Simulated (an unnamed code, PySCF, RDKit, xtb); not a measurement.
# C3H8MgO: from the formula to a structure

Task: start from the formula C3H8MgO, draw up candidate structures, narrow them down in stages, and characterise the one that lies lowest at 298.15 K.

The funnel: GFN2-xTB relaxations, single points with a density functional, relaxations at PBE0-D3(BJ)/def2-SVP, harmonic vibrations, and a last energy at a higher level. All values are calculated.

4 further runs of the same task are left out: 4 set aside as unsound or not needed.

### 1 Candidates

All bonding patterns within simple valence rules are listed by program: one Lewis structure each, at most two rings and one unusual centre or charged pair. O–O, O–halogen and N–halogen bonds and N–N–N chains are not drawn. That gives 62 candidates.

c022 C/C=[CH]/[MgH-][OH2+]; c047 C[CH2][Mg][O]C; c056 [CH3][Mg][CH2]CO; c075 C=C(C)[OH+][MgH2-]; c077 C[O+]1[CH2][Mg-]1[CH3]; c082 C[C@@H]1[MgH-][O+]1C; c084 CC[C@@H]1[OH+][MgH-]1; c085 C[OH+][Mg-]1[CH2][CH2]1; c136 CC[O][Mg][CH3]; c173 CC[C@H](O)[MgH]; c200 [OH2+][Mg-]1[CH2]C[CH2]1; c210 [MgH2-][OH+]C1CC1; c246 C[C@@H]1[OH+][Mg-]1[CH3]; c251 [CH2+][Mg-]([CH3])[O]C; c256 C=[O+][Mg-]([CH3])[CH3]; c274 C[CH2][Mg][CH2]O; c290 C/C=C\[OH+][MgH2-]; c303 C=C[OH+][MgH-][CH3]; c304 C[C@@H]1[CH2][MgH-][OH+]1; c345 C=[C](C)[MgH-][OH2+]; c371 OCC[CH2][MgH]; c386 C=[O+][MgH-][CH2]C; c388 CO[CH2][Mg][CH3]; c408 CO[C@H](C)[MgH]; c414 C/C=[CH]\[MgH-][OH2+]; c415 CC/C=[O+]\[MgH2-]; c419 C[C](C)(O)[MgH]; c421 CCO[CH2][MgH]; c457 CC[CH2][Mg][OH]; c461 CCC[O][MgH]; c527 C[C@@H]1[CH2][Mg-]1[OH2+]; c537 C[C@@H]1C[OH+][MgH-]1; c548 [CH3][Mg-]([CH3])[CH+]O; c554 C/C=[O+]/[MgH-][CH3]; c580 COC[CH2][MgH]; c619 C[CH](C)[Mg][OH]; c647 [CH2+][Mg-]([OH])[CH2]C; c656 CC[O+]1[CH2][MgH-]1; c678 C=C[O+](C)[MgH2-]; c694 C/C=C/[OH+][MgH2-]; and 22 more.

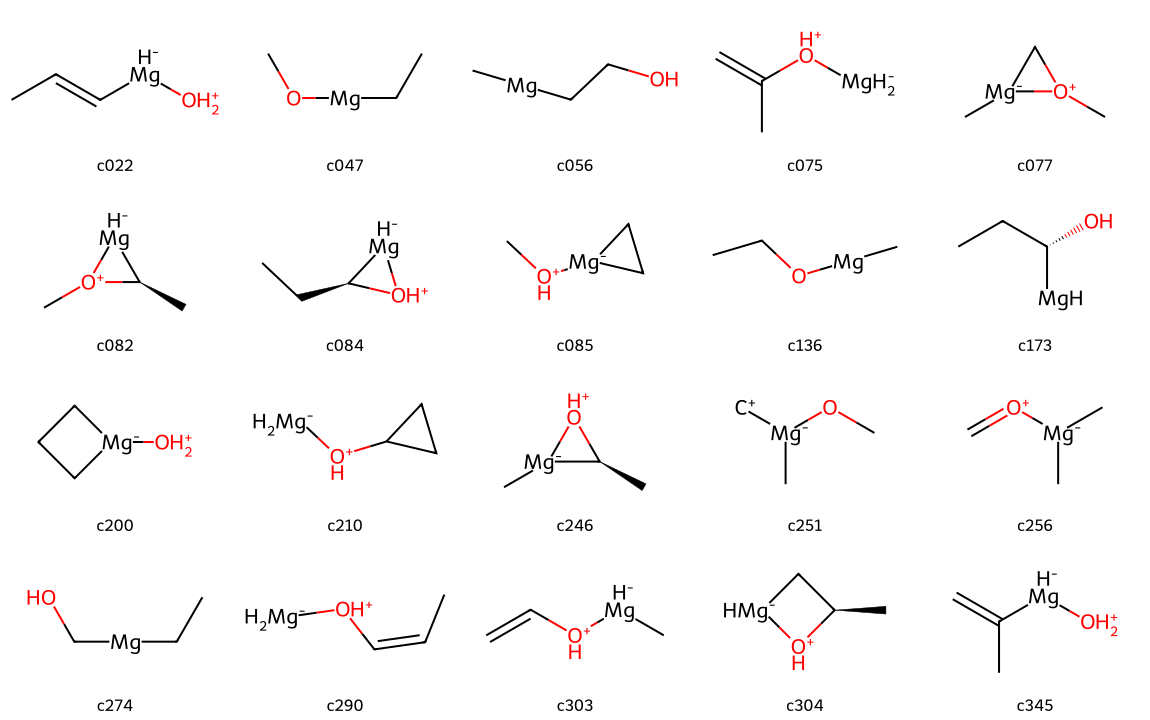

Structural formulas of the candidates (the first 20).

Candidates are built by distance geometry, with a force field where one applies, in up to four conformers (letters a to d).

### 2 First filter: tight binding

All 107 starts are relaxed the same way. One of them, c725a (enumerated, embedded by distance geometry and UFF), in full:

start.xyz reads:

```xyz
13
c725a
C     -0.651509    -3.246173     2.243148
C     -1.069909    -2.746116     0.867778
C     -0.994057    -1.279414     0.734296
Mg    -1.598166     1.404488     1.272461
O     -1.715308    -0.551531     1.441239
H      0.390654    -2.945974     2.389561
H     -0.740695    -4.347764     2.273373
H     -1.310362    -2.815638     3.015254
H     -0.464351    -3.203062     0.060506
H     -2.151152    -3.088012     0.660376
H     -0.298696    -0.867588     0.006170
H     -2.548646     2.454965     2.271048
H     -0.448754     2.109409     0.094967
```

The run is started by

```
$ xtb start.xyz --gfn 2 --opt
```

The program printed, cut to the lines that bear on the results:

```text
* xtb version 6.7.1
[...]
          :  # basis functions                  34          :
[...]
          :  # electrons                        28          :
[...]
          :  Hamiltonian                  GFN2-xTB          :
[...]
          :  net charge                          0          :
          :  unpaired electrons                  0          :
[...]
   *** convergence criteria satisfied after 24 iterations ***
[...]
   *** GEOMETRY OPTIMIZATION CONVERGED AFTER 67 ITERATIONS ***
[...]
   *** convergence criteria satisfied after 3 iterations ***
[...]
         ::                     SUMMARY                     ::
         :::::::::::::::::::::::::::::::::::::::::::::::::::::
         :: total energy             -15.112552995926 Eh    ::
         :: gradient norm              0.000647578999 Eh/a0 ::
         :: HOMO-LUMO gap              1.093242388028 eV    ::
         ::.................................................::
         :: SCC energy               -15.285540814086 Eh    ::
         :: -> isotropic ES            0.064675984284 Eh    ::
         :: -> anisotropic ES          0.008815583152 Eh    ::
         :: -> anisotropic XC          0.005245191301 Eh    ::
         :: -> dispersion             -0.008115906998 Eh    ::
         :: repulsion energy           0.172987818160 Eh    ::
         :: add. restraining           0.000000000000 Eh    ::
         :: total charge              -0.000000000000 e     ::
         :::::::::::::::::::::::::::::::::::::::::::::::::::::
[...]
        14        2.0000           -0.3425060              -9.3201 (HOMO)
        15                         -0.3023301              -8.2268 (LUMO)
[...]
          | TOTAL ENERGY              -15.112552995926 Eh   |
          | GRADIENT NORM               0.000647578999 Eh/α |
          | HOMO-LUMO GAP               1.093242388028 eV   |
           -------------------------------------------------
[...]
```

### 3 Distinct minima at GFN2-xTB

103 of the 107 relaxations converged; 23 ended on a minimum already found. 80 distinct structures remain, the lowest 22 here:

```
label  start                     SMILES after     spin  energy (kcal/mol)           note
c821a  drawn                    CC(C)[O][MgH]  singlet                0.0               
c461b  drawn                      CCC[O][MgH]  singlet                3.3               
c461a  drawn                      CCC[O][MgH]  singlet                4.0               
c777a  drawn       [CH3][C]([CH3])[O][MgH2] ‡  singlet               12.4               
c303b  drawn      [CH2][CH][O][MgH][H][CH3] ‡  singlet               18.3  bonds changed
c735a  drawn   [OH][MgH]1[CH2]2[CH2][CH2]21 ‡  singlet               18.8  bonds changed
c818a  drawn      [CH3][CH]1[CH2][MgH]1[OH] ‡  singlet               19.5  bonds changed
c415a  drawn        [CH3][CH2][CH][O][MgH2] ‡  singlet               20.6               
c527a  drawn      [CH3][CH]1[CH2][MgH]1[OH] ‡  singlet               20.8  bonds changed
c818b  drawn      [CH3][CH]1[CH2][MgH]1[OH] ‡  singlet               21.2  bonds changed
c415b  drawn        [CH3][CH2][CH][O][MgH2] ‡  singlet               21.3               
c725a  drawn        [CH3][CH2][CH][O][MgH2] ‡  singlet               21.5               
c869b  drawn      [CH3][CH]1[CH2][O]1[MgH2] ‡  singlet               23.4               
c647a  drawn   [OH][Mg]1[H][CH2][CH2][CH2]1 ‡  singlet               23.6  bonds changed
c869a  drawn      [CH3][CH]1[CH2][O]1[MgH2] ‡  singlet               24.4               
c457a  drawn                  CC[CH2][Mg][OH]  singlet               24.5               
c200a  drawn                  CC[CH2][Mg][OH]  singlet               24.6  bonds changed
c075a  drawn  [CH2][C]([CH3])[O]1[H][MgH2]1 ‡  singlet               25.5  bonds changed
c725b  drawn        [CH3][CH2][CH][O][MgH2] ‡  singlet               26.0               
c619a  drawn                 C[CH](C)[Mg][OH]  singlet               26.1               
c831a  drawn                 C[CH](C)[Mg][OH]  singlet               26.3  bonds changed
c075b  drawn  [CH2][C]([CH3])[O]1[H][MgH2]1 ‡  singlet               26.5  bonds changed
```

‡ marks the bonded skeleton alone, with all bonds drawn single: no Lewis structure was assigned that passes a check against the bond lengths.

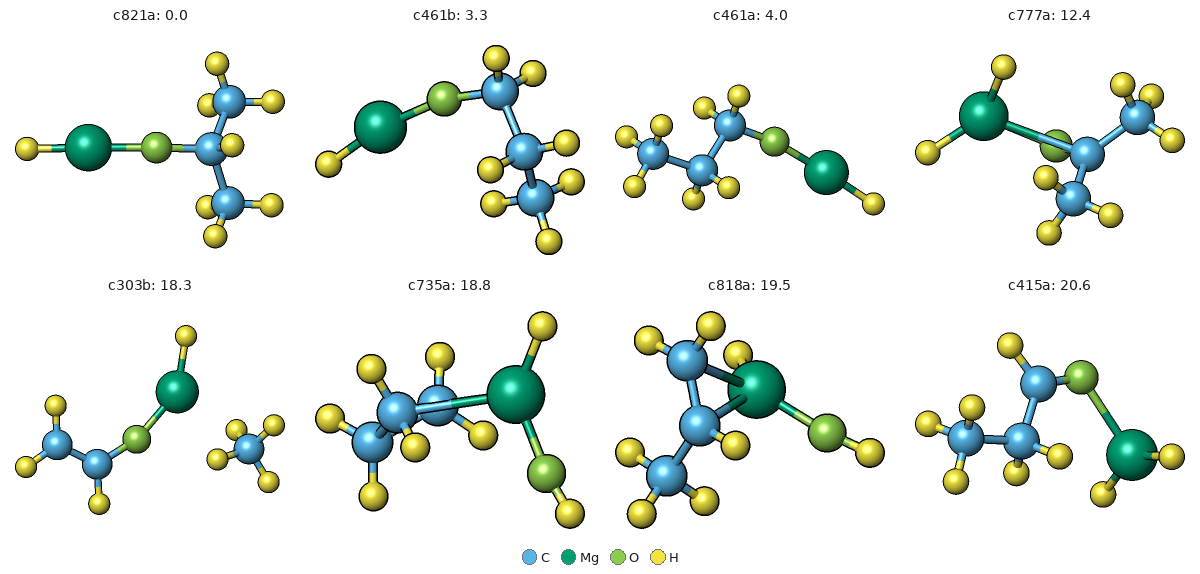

The 8 lowest minima that did not fall apart, with their GFN2-xTB energies in kcal/mol.

### 4 Second filter: single points

A choice of the minima (the low ones first, few conformers of a pattern, up to a cap) and the lowest that fell apart get a single point at r2SCAN-D4/def2-SVP on the tight-binding geometry, and one at HF/STO-3G for comparison. The lowest singlets are also tried as triplets at the same geometry (label ending in t). Within 40 kcal/mol but not screened, among others: c818b, c075a, c725b, c619a, c831a, c075b, c457b, c723a, c304b, c290a and 20 more. The first, c821a:

input.yaml reads:

```yaml
crystal:
  periodic: [false, false, false]
  atoms:
    - {symbol: C, position_ang: [-0.896537, 0.389692, -0.764864]}
    - {symbol: C, position_ang: [0.210427, 0.373765, 0.295580]}
    - {symbol: C, position_ang: [-0.393281, 0.179063, 1.691316]}
    - {symbol: Mg, position_ang: [1.953746, -2.056164, -0.284829]}
    - {symbol: O, position_ang: [1.109739, -0.630241, 0.024100]}
    - {symbol: H, position_ang: [-1.607636, 1.189709, -0.576597]}
    - {symbol: H, position_ang: [-1.418620, -0.567750, -0.749802]}
    - {symbol: H, position_ang: [-0.454833, 0.530049, -1.750368]}
    - {symbol: H, position_ang: [0.737336, 1.347505, 0.271744]}
    - {symbol: H, position_ang: [0.403232, 0.163210, 2.433912]}
    - {symbol: H, position_ang: [-1.087369, 0.980435, 1.931384]}
    - {symbol: H, position_ang: [-0.919698, -0.775618, 1.723727]}
    - {symbol: H, position_ang: [2.598211, -3.415275, -0.561898]}
basis:
  gaussian: {orbitals: def2-SVP}
scf: {lower_state_search: "off"}
hamiltonian: {xc: {name: r2SCAN}, dispersion: d4}
```

The run is started by

```
$ dft run input.yaml --threads 2 --pin off --max-ram 4350MiB --events-out events.jsonl --progress --plain --runs-dir runs
```

The program printed, cut to the lines that bear on the results:

```text
Warning: RAYON_NUM_THREADS=2 ignored (pool sized by the plan → 2); use --threads N
Functional definition: r2SCAN
  name "r2SCAN"
[...]
1260 factors; their error is unknown
[...]
mean field -10723.75148845 eV, -394.0905983809 hartree, gradient 4.6e-6 eV, S^2 0.000000; 0 other end points of the search recorded, 0 dependent functions left out
reference -10723.75150386 eV, -394.0905989469 hartree; 23, 23 occupied and 91, 91 virtual orbitals, 1260 factors
Total energy: -10723.81559793 eV, -394.0929543606 hartree
Checks for a lower state left out: stability, starts, cluster_reference, orbital_swaps, neighbouring_geometries, increment
```

It took 7.2 s on 2 threads of Intel Xeon at 2.50GHz (Skylake/Cascade Lake), shared host.

Relative energies in kcal/mol, each column from its lowest structure that stays in one piece:

```
 label                          SMILES     spin  GFN2-xTB  HF/STO-3G  r2SCAN-D4/def2-SVP
 c821a                   CC(C)[O][MgH]  singlet       0.0        0.0                 0.0
 c200a                 CC[CH2][Mg][OH]  singlet      24.6       17.4                 1.2
 c457a                 CC[CH2][Mg][OH]  singlet      24.5       17.3                 1.4
 c461a                     CCC[O][MgH]  singlet       4.0        1.9                 3.7
 c461b                     CCC[O][MgH]  singlet       3.3        2.1                 4.3
 c647a  [OH][Mg]1[H][CH2][CH2][CH2]1 ‡  singlet      23.6       21.2                 7.1
 c831b      [CH2][CH2].[CH3][Mg][OH] ‡  singlet      54.4       51.7                15.2
 c303b     [CH2][CH][O][MgH][H][CH3] ‡  singlet      18.3       39.9                20.1
 c818a     [CH3][CH]1[CH2][MgH]1[OH] ‡  singlet      19.5       67.4                21.2
 c527a     [CH3][CH]1[CH2][MgH]1[OH] ‡  singlet      20.8       69.0                23.0
 c735a  [OH][MgH]1[CH2]2[CH2][CH2]21 ‡  singlet      18.8       66.9                24.4
 c777a      [CH3][C]([CH3])[O][MgH2] ‡  singlet      12.4       52.5                30.7
 c415b       [CH3][CH2][CH][O][MgH2] ‡  singlet      21.3       52.9                34.0
 c415a       [CH3][CH2][CH][O][MgH2] ‡  singlet      20.6       50.6                34.3
 c725a       [CH3][CH2][CH][O][MgH2] ‡  singlet      21.5       51.4                36.0
 c869b     [CH3][CH]1[CH2][O]1[MgH2] ‡  singlet      23.4       57.5                55.1
 c869a     [CH3][CH]1[CH2][O]1[MgH2] ‡  singlet      24.4       61.1                57.7
c200at                 CC[CH2][Mg][OH]  triplet         –          –                72.1
c821at                   CC(C)[O][MgH]  triplet         –          –               119.4
```

‡ marks the bonded skeleton alone, with all bonds drawn single: no Lewis structure was assigned that passes a check against the bond lengths.

Measured from c821a, GFN2-xTB misplaces c869a by 33 kcal/mol against r2SCAN-D4/def2-SVP, so minima dropped on its energies alone could hide the lowest isomer.

### 5 Relaxing the best candidates

6 candidates are relaxed at PBE0-D3(BJ)/def2-SVP (chosen among the lowest in one piece). The first, c821a:

input.yaml: that of step 4 with these lines changed.

```diff
@@ -18,3 +18,4 @@
   gaussian: {orbitals: def2-SVP}
-scf: {lower_state_search: "off"}
-hamiltonian: {xc: {name: r2SCAN}, dispersion: d4}
+hamiltonian: {xc: pbe0, dispersion: d3bj}
+relax: {f_tol: 0.003}
+scf: {lower_state_search: off}
```

The run is started by

```
$ dft run input.yaml --threads 2 --pin off --max-ram 4350MiB --events-out events.jsonl --progress --plain --runs-dir runs
```

The program printed, cut to the lines that bear on the results:

```text
Warning: RAYON_NUM_THREADS=2 ignored (pool sized by the plan → 2); use --threads N
[...]
Functional definition: PBE0
  name "PBE0"
[...]
1232 factors; integrals over basis functions are off by at most 3.9e-4 eV
[...]
mean field -10718.55320160 eV, -393.8995648624 hartree, gradient 8.1e-6 eV, S^2 0.000000; 0 other end points of the search recorded, 0 dependent functions left out
[...]
Atom 9 at     0.388329     0.151346     2.446959 Å, force     0.000011     0.000317     0.000128 eV/Å
Atom 10 at    -1.059019     1.070054     1.951891 Å, force    -0.000365    -0.000313     0.000170 eV/Å
Atom 11 at    -1.023978    -0.707107     1.776060 Å, force    -0.001208     0.000392     0.000972 eV/Å
Atom 12 at     2.956783    -3.518578    -0.628791 Å, force     0.000420    -0.000552    -0.000068 eV/Å
Dipole moment:    -0.011870     0.011338     0.002928 e Å
Checks for a lower state left out: stability, starts, cluster_reference, orbital_swaps, neighbouring_geometries, increment
```

It took 2 min on 2 threads of Intel Xeon at 2.50GHz (Skylake/Cascade Lake), shared host.

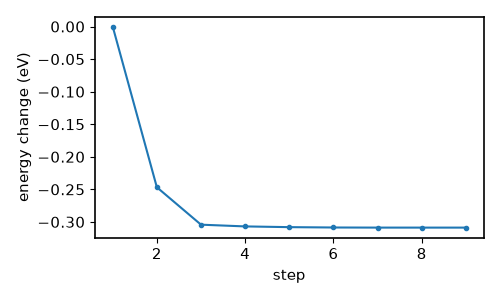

Energy along the run, all evaluated steps.

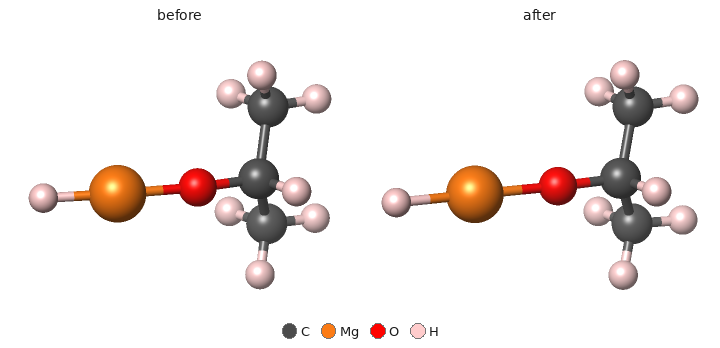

Before and after, at one scale.

After the run. Bond lengths: C1–C2 1.524 Å, C2–C3 1.524 Å, C2–O5 1.381 Å, Mg4–O5 1.778 Å, C1–H6 1.101 Å, C1–H7 1.103 Å, C1–H8 1.101 Å, C2–H9 1.112 Å, C3–H10 1.101 Å, C3–H11 1.101 Å, C3–H12 1.103 Å, Mg4–H13 1.690 Å. Some angles: C1–C2–C3 111.4°, C1–C2–O5 110.7°, C3–C2–O5 110.7°, C2–O5–Mg4 175.4°, C1–C2–H9 107.3°, C3–C2–H9 107.3°, O5–C2–H9 109.2°, C2–C1–H6 111.8°, C2–C1–H7 110.1°, C2–C1–H8 110.3°.

[end of part 1 of 3]
